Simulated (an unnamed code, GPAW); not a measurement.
# Geometry or basis: what sets the conductance of a Ga chain with one Si atom in line, part 2 of 4

Wanted: T(E) of a Ga chain with one Si atom in line at a relaxed geometry in two programs, beside the unrelaxed structure.

GPAW 26.7.0 and the unnamed code; unnamed-code plane waves; relaxation of the junction with the lead ends held (the session's first sound run).

So far. Step 2 (Relaxing the atoms): The relaxation lowered the energy of the cell by 0.573 eV.

**3. Plane-wave reference (PBE)**

Plane waves give the reference curve, free of the bias of atom-centred orbitals.

This step: unnamed-code plane waves; Landauer transmission by layers, zero bias (unnamed code).

input.yaml

```yaml
crystal:
  lattice:
    - [9.0, 0.0, 0.0]
    - [0.0, 9.0, 0.0]
    - [0.0, 0.0, 32.7838]
  atoms:
    - { symbol: Ga, position: [0.5, 0.5, 0.0388911597] }
    - { symbol: Ga, position: [0.5, 0.5, 0.116673479] }
    - { symbol: Ga, position: [0.5, 0.5, 0.1944557983] }
    - { symbol: Ga, position: [0.5, 0.5, 0.2722381176] }
    - { symbol: Ga, position: [0.6145298727, 0.4798909095, 0.3514460734] }
    - { symbol: Ga, position: [0.5458333029, 0.4918404279, 0.4325040364] }
    - { symbol: Si, position: [0.6603873308, 0.4761669345, 0.4973676984] }
    - { symbol: Ga, position: [0.5417455093, 0.4917500038, 0.5618815195] }
    - { symbol: Ga, position: [0.6081599188, 0.4808540907, 0.6443589833] }
    - { symbol: Ga, position: [0.5, 0.5, 0.7277618824] }
    - { symbol: Ga, position: [0.5, 0.5, 0.8055442017] }
    - { symbol: Ga, position: [0.5, 0.5, 0.883326521] }
    - { symbol: Ga, position: [0.5, 0.5, 0.9611088403] }
kpoints:
  mp_grid: { grid: [1, 1, 3] }
hamiltonian:
  xc: pbe
scf:
  occupations: { method: fermi_dirac, width: 0.1 }
output:
  transmission:
    leads: [[0, 1]]
    e_range: [-2, 2]
    de: 0.025
    kmesh: [1, 1]
    reduced_basis: true
  write_potential: true
  write_density: true
  volumetric_format: npy
```

On the command line:

```bash
$ dft run input.yaml --threads 4 --pin off --max-ram 8192MiB --backend cpu --events-out ev --progress --plain --runs-dir out
```

Numbers of over 12 decimals in the logs are rounded to 6 here.

The log of the run:

```text
[...]
Crystal: 13 atoms, lattice volume = 2655.488 Å³
Basis set: ecut = 420 eV, 51857 PW (Γ)
Bands: 96, of which v1, the nominal top of the filled ones, is band 80 counted from 1 (79 counted from 0)
Symmetry: 1 space group operations
[...]
k-points: 2 of 3 (time reversal used)
[...]
SCF iter   1: F=—  HF=-46015.369806 eV  |F-HF|=—  |Δ(HF+E_count)|=         —  Δρ=2.70e-3  dr2=2.03e0  ethr=1.77e-3  ⟨swp⟩=6.5  Hψ=673  notcnv=0
[...]
SCF iter  12: F=-46015.189277 eV  HF=-46015.189277 eV  |F-HF|=4.03e-8  |Δ(HF+E_count)|=   3.40e-8  Δρ=9.06e-7  dr2=7.50e-8  ethr=6.25e-11  ⟨swp⟩=5.5  Hψ=461  notcnv=0
SCF 1 converged in 12 iterations: F = -46015.189277 eV  dr2 = 7.50e-8
[...]
transmission: 42 of 252 steps passed
transmission: 84 of 252 steps passed
[...]
transmission: 252 of 252 steps passed
WARN: The output density's exchange-correlation potential varies sharply where the density is thin. Do not read a vacuum level from v_tot or v_xc, or from such a field of the output density. On a cell that repeats whose density bears no net charge and no dipole along the vacuum's axis use v_es (v_loc + v_h of the components); under efield.dipole_correction with no amplitude use v_es + v_field, which holds any externa [...]
SCF converged after 12 iterations
Free energy (F): -46015.189277 eV
[...]
Internal energy: -46014.524844 eV  (E = F + TS)
E sigma→0 (E₀):  -46014.857060 eV
Entropy (-TS):   -0.664433 eV (-51.110 meV/atom)
Fermi energy:    -2.610799 eV
[...]
--- Band table (eV) ---
  k-point 0: bands = [... 76 lower, -2.8990, -2.8002, -2.7363, -2.6848, -2.5826, -2.5010, -2.3697, -2.2211, ... 12 higher]
  k-point 1: bands = [... 76 lower, -2.9280, -2.8182, -2.7764, -2.6482, -2.6112, -2.4364, -2.3292, -2.1790, ... 12 higher]
--- Transmission ---
  basis      : 717 plane waves across, 42 finite elements along
  points     : 1, standing for a mesh of 1 x 1
  filling    : by the input's occupations and mesh, since the crystals that have channels conduct as metals do. If one of these is a semiconductor, that mesh has misplaced its level
  energies   : 161 from -2.000000 to 2.000000 eV about the Fermi level, 0.025000 eV apart; the leads are filled to 0.000000 eV, and channels, transmission and decay are at 0.000000 eV
  crystal 0  : Ga1, at the sites [0, 1], period 2.5500 Å, over 20.40 Å; its Hamiltonian steps by up to 42.9 meV: too much for a lead, lay more layers or, if its atoms are ordered, name the step of that order
    offset         : up to 0.0000 Å between an atom of the period and one for which it stands
    filled         : 36.8 meV over the level at which it is neutral
    channels       : 3.000000e0 a spin
    conductance    : 2.8696e14 S/m² at 300 K; may be off by some 0.0 % by where its bands' edges are placed, 0.0 % from the distance to neutral
  junction   : crystal 0 to crystal 0, 0.70 to 30.93 Å
    transmission   : 5.956246e-1 a spin
    error estimate : 1.932134e-4 a spin from the reduction of the transverse basis, at the most 5.822257e-4 at 1.975000 eV
    conductance    : 5.7035e13 S/m² at 300 K (5.7035e13 on every other energy)
    error estimate : 0.0 % from the energy spacing and 0.0 % from band edges of the leads and from resonances (wavevectors taken as independent; lower de), 0.1 % from the reduction of the transverse basis, 8.5 % from the steps of its leads' Hamiltonians or their offsets (lay more layers), 3.6 % from the distance to neutral
    resistance     : 1.4048e-2 Ω µm² beyond half of each lead's own
```

Elapsed: 60 s, on 4 threads of Arm Neoverse V2, shared host; peak memory 2.6 GiB; 3.3 min of CPU time.

Reading the cycles: dr2 is the Hartree energy of the density residual (eV), the measure of convergence; HF is the Harris–Foulkes estimate of the energy, which meets the free energy F at convergence.

Numbers from this step:

* lead level: 0 eV from the Fermi level
* transmission at the Fermi level (one spin): 0.5956
* open channels of the lead at the Fermi level (one spin): 3
* step of the potential along the lead: 42.9 meV
* offset of the lead: 0 Å
* filling of the lead less its bulk value, in size: 36.8 meV
* conductance: 0.5963 G₀

One spin. The transmission, zone mean by energy, zero at the Fermi level:

```
energy (eV)  transmission, zone mean
     -2.000                    0.120
     -1.800                   0.0767
     -1.600                   0.0366
     -1.400                   0.0840
     -1.200                   0.0522
     -1.000                   0.0449
     -0.800                   0.0746
     -0.600                    0.536
     -0.450                    0.896
     -0.400                    0.853
     -0.200                    0.466
      0.000                    0.596
      0.200                    0.742
      0.400                     1.02
      0.600                     1.48
      0.800                     1.79
      1.000                     1.93
      1.200                     1.99
      1.400                     2.04
      1.600                     2.16
      1.800                     2.29
      2.000                     2.30
```

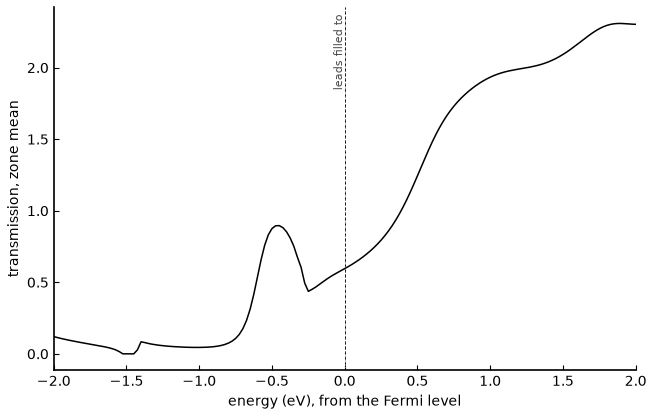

Transmission, zone mean against energy.

One spin. The open channels, zone mean by energy, zero at the Fermi level:

```
energy (eV)  open channels, zone mean
     -2.000                         1
     -1.800                         1
     -1.600                         1
     -1.400                         1
     -1.200                         1
     -1.000                         1
     -0.800                         1
     -0.600                         1
     -0.400                         1
     -0.200                         3
      0.000                         3
      0.200                         3
      0.400                         3
      0.600                         3
      0.800                         3
      1.000                         3
      1.200                         3
      1.400                         3
      1.600                         3
      1.800                         3
      2.000                         3
```

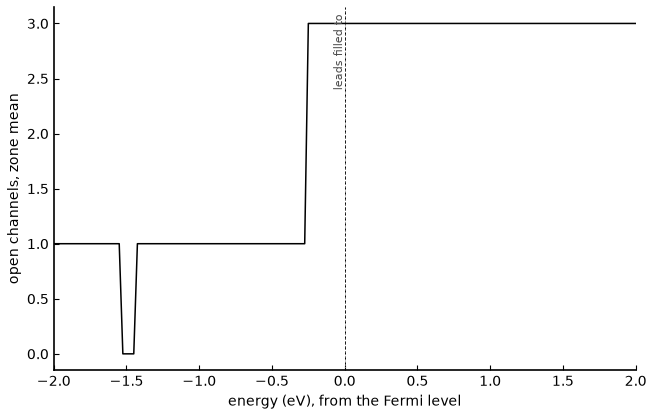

Open channels, zone mean against energy.

Crystal 0, spin -, k parallel (0, 0); distinct values, listed up to 1.5 1/Å. Table of Im kz of the slowest decaying states by energy, zero at the Fermi level:

```
energy (eV)  decay 1 (Å⁻¹)  decay 2 (Å⁻¹)  decay 3 (Å⁻¹)  decay 4 (Å⁻¹)
     -2.000          0.643          0.644           1.14           1.27
     -1.500        0.00477          0.544          0.546           1.08
     -1.000          0.421          0.422           1.01           1.16
     -0.500          0.237          0.239          0.947           1.10
      0.000          0.873           1.04           1.15           1.15
      0.500          0.793          0.973           1.10           1.10
      1.000          0.704          0.902           1.04           1.04
      1.500          0.603          0.826          0.972          0.975
      2.000          0.480          0.741          0.901          0.907
```

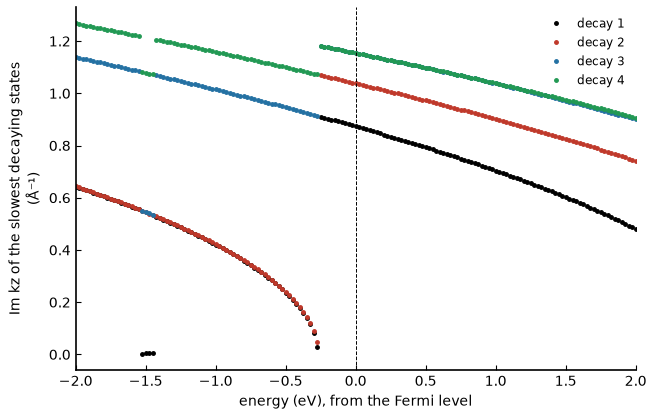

Im kz of the slowest decaying states, plotted against energy.

Crystal 0, spin -, k parallel (0, 0). Table of Re kz of states that move upwards by energy, zero at the Fermi level:

```
energy (eV)  channel 1 (Å⁻¹)  channel 2 (Å⁻¹)  channel 3 (Å⁻¹)
    -2.0000             1.18                -                -
    -1.7500             1.20                -                -
    -1.5000                -                -                -
    -1.2500            -1.21                -                -
    -1.0000            -1.18                -                -
    -0.7500            -1.16                -                -
    -0.5000            -1.14                -                -
    -0.2500            -1.11           0.0633           0.0727
     0.0000            -1.09            0.257            0.259
     0.2500            -1.07            0.358            0.360
     0.5000            -1.04            0.437            0.438
     0.7500            -1.02            0.504            0.506
     1.0000           -1.000            0.564            0.565
     1.2500           -0.978            0.619            0.620
     1.5000           -0.957            0.669            0.670
     1.7500           -0.936            0.717            0.718
     2.0000           -0.915            0.762            0.763
```

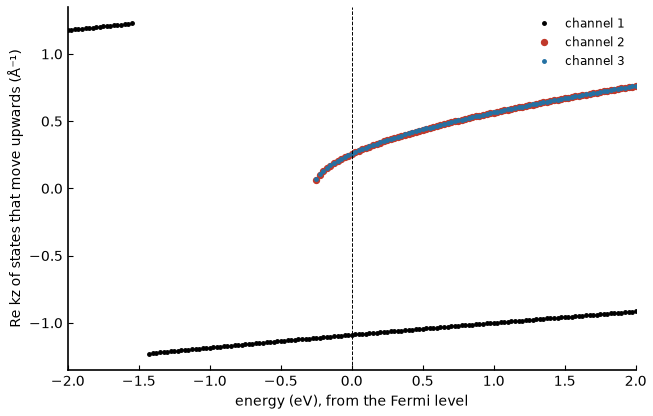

Re kz of states that move upwards, plotted against energy.

The electrostatic potential energy of an electron (with the applied field's), less the Fermi level, planar mean oscillates, so the rows of the table below give means over windows of 2.48 Å about each position, cut where the curve ends. Its maxima inside the range that stand out by 2 % of the span (Å: eV): 2.6: 3.62, 5.1: 3.63, 7.6: 3.52, 10.2: 3.49, 13.0: 3.68, 15.3: 3.90, 17.3: 3.87, 19.7: 3.65, 22.4: 3.47, 25.2: 3.50, 27.7: 3.63, 30.2: 3.62. Its minima: 1.3: 2.61, 3.8: 2.63, 6.4: 2.58, 8.9: 2.48, 11.5: 2.46, 14.1: 2.86, 16.3: 2.72, 18.5: 2.83, 21.1: 2.38, 23.9: 2.43, 26.4: 2.58, 29.0: 2.63, 31.5: 2.61.

The electrostatic potential energy of an electron (with the applied field's), less the Fermi level, planar mean by z; means over each step:

```
z (Å)  electrostatic potential energy of an electron (with the applied field's), less the Fermi level, planar mean (eV)
 1.24                                                                                                              3.09
 3.72                                                                                                              3.10
 6.20                                                                                                              3.06
 8.68                                                                                                              2.96
11.16                                                                                                              2.95
13.64                                                                                                              3.28
16.12                                                                                                              3.40
18.60                                                                                                              3.28
21.08                                                                                                              2.90
23.56                                                                                                              2.92
26.04                                                                                                              3.03
28.52                                                                                                              3.10
31.00                                                                                                              3.10
```

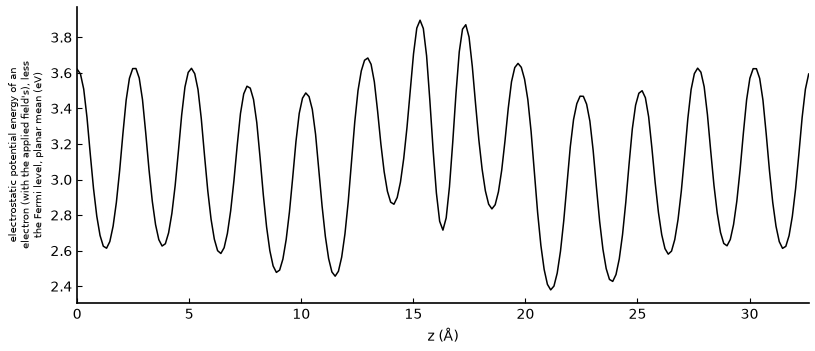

Electrostatic potential energy of an electron (with the applied field's), less the Fermi level, planar mean, plotted against z.

The valence density, planar mean oscillates, so the rows of the table below give means over windows of 2.62 Å about each position, cut where the curve ends. Its maxima inside the range that stand out by 2 % of the span (Å: e/Å³): 1.3: 0.214, 3.8: 0.214, 6.4: 0.214, 8.9: 0.214, 11.5: 0.215, 14.1: 0.212, 18.4: 0.209, 21.1: 0.215, 23.9: 0.213, 26.4: 0.214, 29.0: 0.214, 31.5: 0.214. Its minima: 2.6: 0.0139, 5.1: 0.0138, 7.7: 0.0136, 10.2: 0.0128, 12.8: 0.0121, 15.2: 0.0226, 19.8: 0.0115, 22.4: 0.0111, 25.1: 0.0136, 27.7: 0.0138, 30.2: 0.0138.

The valence density, planar mean by z; means over each step:

```
z (Å)  valence density, planar mean (e/Å³)
 1.31                               0.0616
 3.93                               0.0617
 6.55                               0.0617
 9.17                               0.0613
11.79                               0.0607
14.41                               0.0644
17.03                               0.0398
19.65                               0.0552
22.27                               0.0550
24.89                               0.0647
27.51                               0.0657
30.13                               0.0663
```

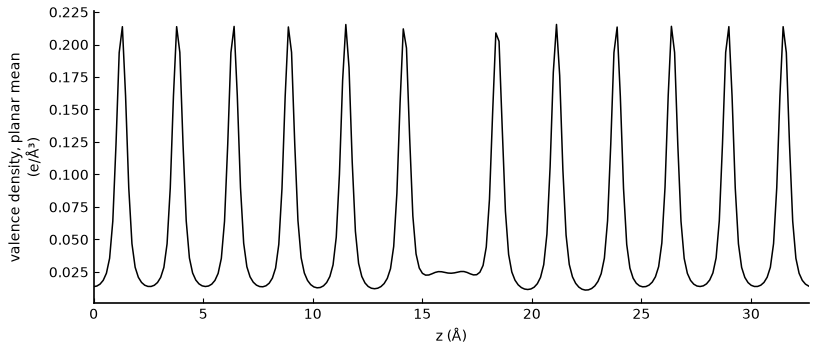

Valence density, planar mean against z.

The largest of the program's own error estimates on the conductance is 8.5 %. T at the Fermi level is 0.596; the potential still steps by 42.9 meV from one lead period to the next, more than the program accepts for a lead, so the cell is too short for a firm reference, and the program's own error estimates apply.

[end of part 2 of 4]

[Logs are printed without paths, hosts, clocks, repeated set-up lines and the standing remarks that a program may print on its own settings, such as how far it seeks lower states.]

[Hosts, paths, dates, database ids (printed as entryN), source tags and the programs' standing remarks are cut or masked in the printed files.]
